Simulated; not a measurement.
# Scatterers in a linear Fe chain, part 2 of 6

Aim: how strongly do single defects scatter electrons in this chain?

DFT PBEsol, plane waves, PAW; relaxation of a chain's period (the session's first sound run).

So far. Step 2 (The relaxed wire): The cell's length comes to 2.223 Å with an absolute moment of 3.30 μB a cell.

### Step 3. The perfect wire

This step: DFT PBEsol, plane waves, PAW; channels and complex bands of a perfect chain.

At the relaxed period the Bloch states of the perfect chain are found at each energy: those that move forward count the open channels, and those that decay describe how a disturbance dies away inside the wire itself. An energy step of 0.035 eV is under the 0.039 eV that the program asks for its thermal average at 300 K.

Contents of input.yaml:

```yaml
crystal:
  lattice:
    - [7.5, 0.0, 0.0]
    - [0.0, 7.5, 0.0]
    - [0.0, 0.0, 2.2232259165]
  atoms:
    - { symbol: Fe, position: [0.5, 0.5, 0.0], spin: 2.91 }
magnetization:
  spin_polarized: true
kpoints:
  mp_grid: { grid: [1, 1, 36] }
scf:
  occupations: { method: fermi_dirac, width: 0.05 }
hamiltonian:
  xc: pbesol
output:
  transmission:
    e_range: [-2, 2]
    de: 0.035
    kmesh: [1, 1]
    reduced_basis: true
    leads: [[0, 0]]
```

Launch:

```sh
> dft run input.yaml --threads 4 --pin off --max-ram 8192MiB --backend cpu --events-out ev --progress --plain --runs-dir out
```

Numbers of over 12 decimals in the logs are rounded to 6 here.

Log:

```text
[...]
Crystal: 1 atoms, lattice volume = 125.056 Å³
Basis set: ecut = 420 eV, 2463 PW (Γ)
Bands: 14, of which v1, the nominal top of the filled ones, is band 8 counted from 1 (7 counted from 0)
Symmetry: 16 space group operations
[...]
k-points: 19 of 36
[...]
Starting moments: Σ|m| = 2.91 μB on 1 of 1 site
[...]
SCF iter   1: F=—  HF=-4444.362677 eV  |F-HF|=—  |Δ(HF+E_count)|=         —  Δρ=2.91e-2 (↑2.91e-2 ↓2.38e-2)  dr2=1.18e0  dr2_m=6.05e-1  M=3.394 μB ∫|m|=3.402 μB  β_m=0.30  ethr=3.10e-3  ⟨swp⟩=5.4  Hψ=3063  notcnv=0
[...]
SCF iter  12: F=-4445.176261 eV  HF=-4445.176261 eV  |F-HF|=4.12e-10  |Δ(HF+E_count)|=   1.40e-8  Δρ=1.86e-6 (↑1.45e-7 ↓1.86e-6)  dr2=1.64e-9  dr2_m=9.70e-10  M=3.285 μB ∫|m|=3.303 μB  ethr=1.36e-10  ⟨swp⟩=3.1  Hψ=1939  notcnv=0
SCF 1 converged in 12 iterations: F = -4445.176261 eV  dr2 = 1.64e-9
[...]
transmission: 6 of 36 steps passed
transmission: 9 of 36 steps passed
[...]
transmission: 36 of 36 steps passed
SCF converged after 12 iterations
Magnetization: 3.2850 μB (9.6425 up, 6.3575 down)
Absolute magnetization: 3.3026 μB (∫|ρ↑−ρ↓|, with the PAW one-centre terms)
[...]
Per-site moments (μB) at R_I (Å): [(2.912739, 0.917081)]
Free energy (F): -4445.176261 eV
[...]
Internal energy: -4445.158447 eV  (E = F + TS)
E sigma→0 (E₀):  -4445.167354 eV
Entropy (-TS):   -0.017814 eV (-17.814 meV/atom)
Fermi energy:    -1.922464 eV
[...]
--- Band table (eV; the first three rows and the last of 38) ---
  k-point 0 ↑: bands = [... 4 lower, -6.8215, -5.1656, -4.9376, -4.5628, -2.7844, -2.7844, -0.5551, -0.5551, ... 2 higher]
  k-point 1 ↑: bands = [... 4 lower, -6.7879, -5.1612, -4.9331, -4.5480, -2.8260, -2.8260, -0.5064, -0.5064, ... 2 higher]
  k-point 2 ↑: bands = [... 4 lower, -6.6874, -5.1480, -4.9194, -4.5035, -2.9418, -2.9418, -0.3686, -0.3686, ... 2 higher]
  k-point 18 ↓: bands = [... 4 lower, -3.2511, -3.2511, -1.1878, -0.8884, -0.0244, 2.1091, 6.3443, 7.7562, ... 2 higher]
--- Transmission ---
  basis      : 497 plane waves across, 3 finite elements along
  points     : 1, standing for a mesh of 1 x 1
  filling    : by the input's occupations and mesh, since the crystals that have channels conduct as metals do. If one of these is a semiconductor, that mesh has misplaced its level
  energies   : 115 from -2.000000 to 1.990000 eV about the Fermi level, 0.035000 eV apart; the leads are filled to 0.000000 eV, and channels, transmission and decay are at -0.005000 eV
  crystal 0  : Fe1, at the sites [0, 0], period 2.2232 Å: whole cells are its period
    offset         : up to 0.0000 Å between an atom of the period and one for which it stands
    filled         : 7.0 meV over the level at which it is neutral
    channels       : 1.000000e0 up, 5.000000e0 down
    conductance    : 4.1345e14 S/m² at 300 K; may be off by some 0.0 % by where its bands' edges are placed, 0.0 % from the distance to neutral
```

Run time: 15 s. Hardware: 4 threads of Arm Neoverse V2, shared host; peak memory 0.52 GiB.

Numbers from this step:

```
energy at zero smearing                                   : -4445.1674 eV
total moment                                              : 3.285 μB
absolute moment                                           : 3.303 μB
channels at the energy nearest the Fermi level, spin up   : 1
channels at the energy nearest the Fermi level, spin down : 5
conductance of the lead as this run defines it            : 3.002 G₀
band gap                                                  : 0 eV
```

Open channels of the lead against energy, zero at the Fermi level:

```csv
energy (eV),spin up,spin down
-2.0000,4,1
-1.7550,4,1
-1.5100,4,1
-1.2650,4,3
-0.9850,4,3
-0.7400,1,4
-0.4950,1,4
-0.2500,1,4
-0.0050,1,5
0.2400,1,6
0.4850,1,6
0.7650,1,5
1.0100,1,5
1.2550,1,4
1.5000,3,4
1.7450,3,4
```

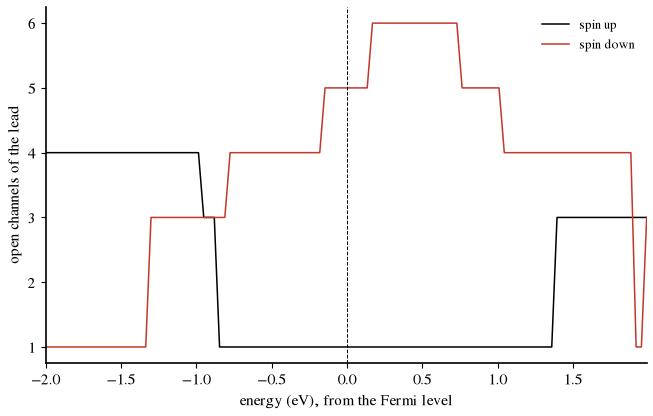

Open channels of the lead, plotted against energy.

Spin up; the slowest values at each energy, most degenerate partners merged, listed up to 1.5 1/Å. Im kz of the slowest decaying states against energy, zero at the Fermi level:

```csv
energy (eV),decay 1 (Å⁻¹),decay 2 (Å⁻¹),decay 3 (Å⁻¹),decay 4 (Å⁻¹)
-2.000,0.656,0.807,1.20,1.25
-1.510,0.902,0.995,1.16,1.20
-0.985,1.06,1.11,1.13,1.13
-0.495,0.209,0.373,1.07,1.07
-0.005,0.270,0.517,1.01,1.03
0.485,0.268,0.616,0.937,0.999
1.010,0.197,0.697,0.856,0.968
1.500,0.757,0.773,0.943,0.953
```

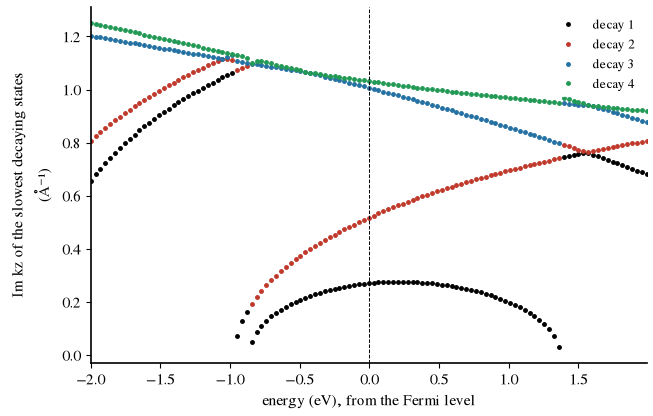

Im kz of the slowest decaying states, plotted against energy.

Spin down; the slowest values at each energy, most degenerate partners merged, listed up to 1.5 1/Å. The Im kz of the slowest decaying states by energy, zero at the Fermi level:

```csv
energy (eV),decay 1 (Å⁻¹),decay 2 (Å⁻¹),decay 3 (Å⁻¹),decay 4 (Å⁻¹)
-2.0000,0.511,0.637,1.06,1.13
-1.7550,0.411,0.572,1.00,1.08
-1.5100,0.270,0.497,0.943,1.03
-1.2650,0.407,0.872,0.965,1.11
-0.9850,0.262,0.775,0.884,1.08
-0.7400,0.669,0.800,1.05,1.14
-0.4950,0.525,0.697,1.02,1.11
-0.2500,0.283,0.562,0.988,1.08
-0.0050,0.351,0.957,1.05,1.22
0.2400,0.926,1.02,1.19,1.37
0.4850,0.894,0.981,1.16,1.35
0.7650,0.164,0.859,0.940,1.12
1.0100,0.473,0.828,0.903,1.08
1.2550,0.425,0.628,0.799,0.864
1.5000,0.595,0.738,0.772,0.824
1.7450,0.711,0.748,0.781,0.824
```

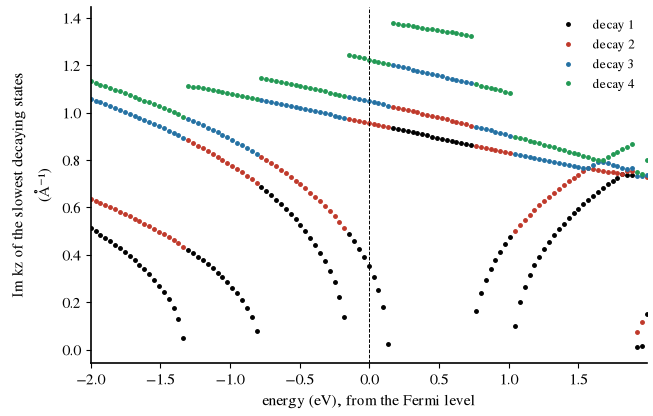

Im kz of the slowest decaying states against energy.

By hand: the program gives 4.1345 × 10^14 S/m² over the cell's cross-section of 56.25 Å² = 5.625 × 10^-19 m², so one cell conducts 2.326 × 10^-4 S. Divided by G0 = 2e²/h = 7.748 × 10^-5 S this is 3.00 G0, a resistance of 4.30 kΩ.

At the computed energy nearest the Fermi level there are 1 spin-up and 5 spin-down channels, and the thermal average gives 3.00 G₀.

(Part 2 of 6 ends here.)

[Logs are printed without paths, hosts, clocks, repeated set-up lines and the standing remarks that a program may print on its own settings, such as how far it seeks lower states.]

[Hosts, paths, dates, database ids (printed as entryN), source tags and the programs' standing remarks are cut or masked in the printed files.]
